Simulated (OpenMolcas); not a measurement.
# NOF (nitrosyl fluoride): a chain of runs

Aim: a single-point energy (UHF/STO-3G), then the energy (CASSCF(4,4)/STO-3G), then the energy (CASPT2(4,4)/STO-3G), then the energy (SC-NEVPT2(4,4)/STO-3G), then the energy (MRCI(4,4)/STO-3G) of NOF (nitrosyl fluoride). 

The calculation is run with OpenMolcas 26.06.

7 further runs of the same task are left out: 6 that didn't finish, 1 set aside as unsound or not needed.

### 1 Starting point

The species is NOF (3 atoms), meant as a singlet with charge 0. As SMILES, `O=NF`. The N2–F3 distance was set to 3.708 Å, away from the relaxed value. At this shape a bond of the SMILES string is far longer than usual.

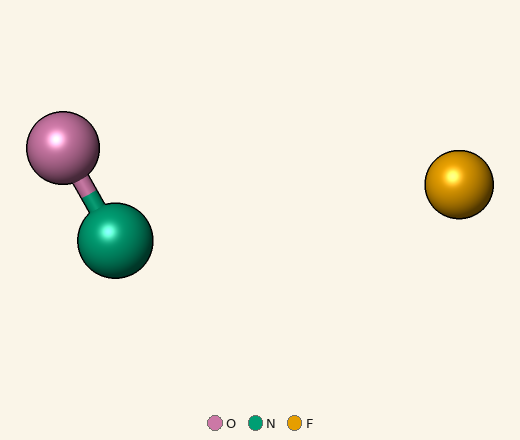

Viewed from a chosen angle; oxygen pink, nitrogen teal, fluorine amber.

### 2 A single-point energy at UHF/STO-3G (run 1)

step1.input

```
&gateway
 baslib=$CurrDir
 coord
 3
 angstrom
 O        2.617669      -0.840203       1.351575
 N        1.898249      -1.565713       0.876745
 F       -1.017290       0.239580      -0.534650
 basis=STO-3G
 group=NoSym

&seward

&scf
 uhf
 scramble=0.25
 prorbitals=1 1
```

The basis set STO-3G is read from a file made from the Basis Set Exchange's data (not shown).

On the command line:

```console
export MOLCAS_MEM=1860
pymolcas step1.input > step1.log
```

What it wrote:

```text
--- Start Module: gateway ---
[...]
--- Stop Module: gateway /rc=_RC_ALL_IS_WELL_ ---
--- Start Module: seward ---
[...]
      Basis functions           15
--- Stop Module: seward /rc=_RC_ALL_IS_WELL_ ---
--- Start Module: scf ---
[...]
       Convergence after  25 Iterations
[...]
::    Total SCF energy                               -225.5080521826
[...]
      Total spin, S                                     0.6608567644
[...]
      Total electronic charge=   24.000000
      Total            charge=   -0.000000
[...]
      Dipole Moment (debye):
      Origin of the operator (angstrom)=    1.0026   -0.6289    0.4845
                   X=  1.5144E-01               Y=  1.5240E-01               Z=  9.9669E-02           Total=  2.3684E-01
      Quadrupole Moment (debye*angstrom):
[...]
--- Stop Module: scf /rc=_RC_ALL_IS_WELL_ ---
[...]
```

It took 2 s on 1 thread of Arm Neoverse V1, shared host; peak memory 0.37 GiB.

### 3 A single-point energy at CASSCF(4,4)/STO-3G (run 2)

step2.input

```
>>> EXPORT MOLCAS_PRINT=2

&GATEWAY
 BasLib
 $CurrDir
 Coord
 3
 angstrom
 O        2.617669      -0.840203       1.351575
 N        1.898249      -1.565713       0.876745
 F       -1.017290       0.239580      -0.534650
 Basis
 STO-3G
 Group
 NoSym

&SEWARD

&RASSCF
 FileOrb
 $CurrDir/step1.UnaOrb
 Spin
 1
 Nactel
 4 0 0
 Inactive
 10
 Ras2
 4
 OrbListing
 Nothing
```

The basis set STO-3G is read from a file made from the Basis Set Exchange's data (not shown).

On the command line:

```console
export MOLCAS_MEM=1860
pymolcas step2.input > step2.log
```

What it wrote:

```text
--- Start Module: gateway ---
[...]
--- Stop Module: gateway /rc=_RC_ALL_IS_WELL_ ---
--- Start Module: seward ---
[...]
      Basis functions           15
--- Stop Module: seward /rc=_RC_ALL_IS_WELL_ ---
--- Start Module: rasscf ---
[...]
      Number of active orbitals                  4
[...]
      Spin quantum number                      0.0
[...]
      Active orbitals                            4
[...]
      Number of CSFs                            20
[...]
      Number of root(s) required                 1
[...]
      Convergence after 27 iterations
[...]
      printout of CI-coefficients larger than  0.05 for root  1
      energy=    -225.552288
      conf/sym  1111     Coeff  Weight
             1  2200  -0.68896 0.47467
             6  2020   0.68857 0.47413
            14  0202   0.15749 0.02480
            20  0022  -0.15740 0.02478
      Natural orbitals and occupation numbers for root  1
      sym 1:   1.899215   1.000568   0.999432   0.100785
      ************************************************************************************************************************
      *                                                    Final results                                                     *
[...]
::    RASSCF root number  1 Total energy:   -225.55228829
[...]
      Total electronic charge=   24.000000
      Total            charge=   -0.000000
[...]
      Dipole Moment (debye):
      Origin of the operator (angstrom)=    1.0026   -0.6289    0.4845
                   X=  2.6496E-01               Y=  2.6590E-01               Z=  1.7467E-01           Total=  4.1402E-01
      Quadrupole Moment (debye*angstrom):
[...]
--- Stop Module: rasscf /rc=_RC_ALL_IS_WELL_ ---
[...]
```

Wall time 2 s (1 thread of Arm Neoverse V1, shared host); peak memory 0.37 GiB.

### 4 A single-point energy at CASPT2(4,4)/STO-3G (run 3)

step3.inp

```
* FNO CASPT2
>>> EXPORT MOLCAS_PRINT=2
&GATEWAY
BasLib
$CurrDir
Coord
3
angstrom
O        2.617669      -0.840203       1.351575
N        1.898249      -1.565713       0.876745
F       -1.017290       0.239580      -0.534650
Basis
STO-3G
Group
NoSym
&SEWARD
&RASSCF
FileOrb
$CurrDir/step2.RasOrb
Spin
1
Nactel
4 0 0
Inactive
10
Ras2
4
OrbListing
Nothing
&CASPT2
Imaginary
0.1
Frozen
3
```

The basis set STO-3G is read from a file made from the Basis Set Exchange's data (not shown).

On the command line:

```console
export MOLCAS_MEM=1860
pymolcas step3.inp > step3.log
```

What it wrote:

```text
--- Start Module: gateway ---

                                              &GATEWAY

                       available to each process: 1.9 GB of memory, 1 thread

 Basis Set     1 Label: O.STO-3G
 Basis set is read from library:.
 basistype.tbl is not found

 Basis Set     2 Label: N.STO-3G
 Basis set is read from library:.
 basistype.tbl is not found

 Basis Set     3 Label: F.STO-3G
 Basis set is read from library:.
 basistype.tbl is not found

++    Symmetry information:
      ---------------------

                    Character Table for C1

                             E
                    a        1  x, y, xy, Rz, z, xz, Ry, yz, Rx, I
--

++    Basis set information:
      ----------------------

      Basis set label: O.STO-3G.........

      Electronic valence basis set:
      ------------------
      Associated Effective Charge   8.000000 au
      Associated Actual Charge      8.000000 au
      Nuclear Model: Point charge

      Shell  nPrim  nBasis  Cartesian Spherical Contaminant
         s       6       2        X
[... 108 lines left out ...]
      Nuclear repulsion energy =   44.28855220
[... 77 lines left out ...]
      Convergence after  4 iterations
[... 10 lines left out ...]
      printout of CI-coefficients larger than  0.05 for root  1
[... 1 line left out ...]
      conf/sym  1111     Coeff  Weight
[... 9 lines left out ...]
      *                                                    Final results                                                     *
[... 6 lines left out ...]
      RASSCF energy for state  1                   -225.55228830
[... 12 lines left out ...]
::    RASSCF root number  1 Total energy:   -225.55228830
[... 29 lines left out ...]
      Dipole Moment (debye):
[... 13 lines left out ...]
      Spin density orbitals for root   1 are written to the SPDORB.1 file
[... 52 lines left out ...]
      Imaginary shift                            0.10
[... 3 lines left out ...]
--------------------------------------------------------------------------------
 Estimated memory requirements:
  POLY3 :                   250840
  RHS:                      253264
  SIGMA :                   251792
  PRPCTL:                        0
 Available workspace:    232490254

++ CASPT2 computation for group   1

********************************************************************************
 Multi-State initialization phase begins for group   1
--------------------------------------------------------------------------------
********************************************************************************
 Compute H0 matrices for state    1
--------------------------------------------------------------------------------
--------------------------------------------------------------------------------
 H0 matrices have been computed.

********************************************************************************
  CASPT2 EQUATION SOLUTION
--------------------------------------------------------------------------------
 Invalid disk address                    -8
 I/O error in DaFile_checkarg
 Unit =                    45

--- Stop Module: caspt2 /rc=-6 ---

.########################.
.# Non-zero return code #.
.########################.

    Timing: Wall=1.46 User=1.08 System=0.36
```

Run time: 1.8 s. Hardware: 1 thread of Arm Neoverse V1, shared host; peak memory 0.37 GiB.

The job broke off with an error.

### 5 The energy at SC-NEVPT2(4,4)/STO-3G (run 4)

step4.input

```
>>> EXPORT MOLCAS_PRINT=2

&GATEWAY
  BASLIB=$CurrDir
  COORD
  3
  angstrom
  O        2.617669      -0.840203       1.351575
  N        1.898249      -1.565713       0.876745
  F       -1.017290       0.239580      -0.534650
  BASIS=STO-3G
  GROUP=NoSym

&SEWARD

&RASSCF
  FILEORB=$CurrDir/step2.RasOrb
  SPIN=1
  NACTEL=4 0 0
  INACTIVE=10
  RAS2=4
  ORBLISTING=Nothing

&CASPT2
  SC-NEVPT2
  FROZEN=3
```

The basis set STO-3G is read from a file made from the Basis Set Exchange's data (not shown).

On the command line:

```console
export MOLCAS_MEM=1860
pymolcas step4.input > step4.log
```

What it wrote:

```text
--- Start Module: gateway ---
[...]
--- Stop Module: gateway /rc=_RC_ALL_IS_WELL_ ---
[...]
      Basis functions           15
[...]
--- Start Module: rasscf ---
[...]
      Number of active orbitals                  4
[...]
      Spin quantum number                      0.0
[...]
      Active orbitals                            4
[...]
      Number of CSFs                            20
[...]
      Number of root(s) required                 1
[...]
      Convergence after  4 iterations
[...]
      printout of CI-coefficients larger than  0.05 for root  1
      energy=    -225.552288
      conf/sym  1111     Coeff  Weight
             1  2200  -0.68896 0.47467
             6  2020   0.68857 0.47413
            14  0202   0.15749 0.02480
            20  0022  -0.15740 0.02478
      Natural orbitals and occupation numbers for root  1
      sym 1:   1.899216   1.000568   0.999432   0.100784
      ************************************************************************************************************************
      *                                                    Final results                                                     *
[...]
::    RASSCF root number  1 Total energy:   -225.55228830
[...]
      Total electronic charge=   24.000000
      Total            charge=   -0.000000
[...]
      Dipole Moment (debye):
      Origin of the operator (angstrom)=    1.0026   -0.6289    0.4845
                   X=  2.6497E-01               Y=  2.6590E-01               Z=  1.7468E-01           Total=  4.1404E-01
      Quadrupole Moment (debye*angstrom):
[...]
--- Stop Module: rasscf /rc=_RC_ALL_IS_WELL_ ---
--- Start Module: caspt2 ---
[...]
 ###    WARNING: User changed nr of frozen orbitals.                         ###
 ###############################################################################
[...]
      E2 (Variational):          -0.0644943886
[...]
      E2 (Variational):          -0.0642099959
      Total energy:            -225.6164982912
[...]
      Reference weight:           0.97318
[...]
::    SC-NEVPT2 Root  1     Total energy:   -225.61649829
[...]
--- Stop Module: caspt2 /rc=_RC_ALL_IS_WELL_ ---
[...]
```

Wall time 1.8 s (1 thread of Arm Neoverse V1, shared host); peak memory 0.37 GiB.

### 6 A single-point energy at MRCI(4,4)/STO-3G (run 5)

step5.input

```
>>> EXPORT MOLCAS_PRINT=2
&GATEWAY
BasLib = $CurrDir
Coord
3
angstrom
O        2.617669      -0.840203       1.351575
N        1.898249      -1.565713       0.876745
F       -1.017290       0.239580      -0.534650
Basis = STO-3G
Group = NoSym
&SEWARD
&RASSCF
FileOrb = $CurrDir/step2.RasOrb
Spin = 1
Nactel = 4 0 0
Inactive = 10
Ras2 = 4
OrbListing = Nothing
&MOTRA
LumOrb
Frozen = 3
&GUGA
Electrons = 18
Spin = 1
Inactive = 7
Active = 4
CIAll = 1
&MRCI
SDCI
```

The basis set STO-3G is read from a file made from the Basis Set Exchange's data (not shown).

On the command line:

```console
export MOLCAS_MEM=1860
pymolcas step5.input > step5.log
```

What it wrote:

```text
--- Start Module: gateway ---
[...]
--- Stop Module: gateway /rc=_RC_ALL_IS_WELL_ ---
[...]
      Basis functions           15
[...]
      Number of active orbitals                  4
[...]
      Spin quantum number                      0.0
[...]
      Active orbitals                            4
[...]
      Number of CSFs                            20
[...]
      Number of root(s) required                 1
[...]
      Convergence after  4 iterations
[...]
      printout of CI-coefficients larger than  0.05 for root  1
      energy=    -225.552288
      conf/sym  1111     Coeff  Weight
             1  2200  -0.68896 0.47467
             6  2020   0.68857 0.47413
            14  0202   0.15749 0.02480
            20  0022  -0.15740 0.02478
      Natural orbitals and occupation numbers for root  1
      sym 1:   1.899216   1.000568   0.999432   0.100784
      ************************************************************************************************************************
      *                                                    Final results                                                     *
[...]
::    RASSCF root number  1 Total energy:   -225.55228830
[...]
      Dipole Moment (debye):
      Origin of the operator (angstrom)=    1.0026   -0.6289    0.4845
                   X=  2.6497E-01               Y=  2.6590E-01               Z=  1.7468E-01           Total=  4.1404E-01
      Quadrupole Moment (debye*angstrom):
[...]
      *** WARNING: Default frozen orbitals is overwritten by user input.
      *** Default values:   3
[...]
--- Start Module: guga ---
[...]
--- Stop Module: guga /rc=_RC_ALL_IS_WELL_ ---
--- Start Module: mrci ---
[...]
       (But an ACPF correction will be computed)
       USE THE DEFAULT ACPF G-VALUE GFAC=  0.11111111111111110
[...]
                      CI ENERGY:  -225.63078720
[...]
                ACPF CORRECTION:    -0.00358902
[...]
      Total electronic charge=   24.000000
      Total            charge=   -0.000000
[...]
     ACPF CORRECTION:     -0.00358902
[...]
  CI State   1     Total energy:   -225.63078720     QDav:     -0.00406086     QACPF:     -0.00358902
[...]
--- Stop Module: mrci /rc=_RC_ALL_IS_WELL_ ---
[...]
```

Wall time 3.3 s (1 thread of Arm Neoverse V1, shared host); peak memory 0.37 GiB.

### 7 Summary of results

| quantity | value |
| --- | --- |
| run 1, UHF/STO-3G: total energy | -225.50805 Eh |
| run 1, UHF/STO-3G: dipole moment | 0.24 D |
| run 1, UHF/STO-3G: HOMO energy | -8.62 eV |
| run 1, UHF/STO-3G: LUMO energy | 6.57 eV |
| run 1, UHF/STO-3G: HOMO–LUMO gap | 15.19 eV |
| run 1, UHF/STO-3G: ⟨S²⟩ | 1.098 |
| run 2, CASSCF(4,4)/STO-3G: total energy | -225.55229 Eh |
| run 2, CASSCF(4,4)/STO-3G: dipole moment (CASSCF density) | 0.41 D |
| run 4, SC-NEVPT2(4,4)/STO-3G: total energy | -225.61650 Eh |
| run 4, SC-NEVPT2(4,4)/STO-3G: dipole moment (CASSCF density) | 0.41 D |
| run 5, MRCI(4,4)/STO-3G: total energy | -225.63079 Eh |
| run 5, MRCI(4,4)/STO-3G: dipole moment (CASSCF density) | 0.41 D |
| run 3, CASPT2(4,4)/STO-3G | no result (crashed) |

**Reading.** ⟨S²⟩ (run 1, UHF/STO-3G) is 1.10 where a pure singlet has 0.00: the reference is spin-contaminated. Mulliken charges (run 1, UHF/STO-3G) run from -0.06 on O1 to +0.06 on N2. 1 of the 5 runs did not end normally.
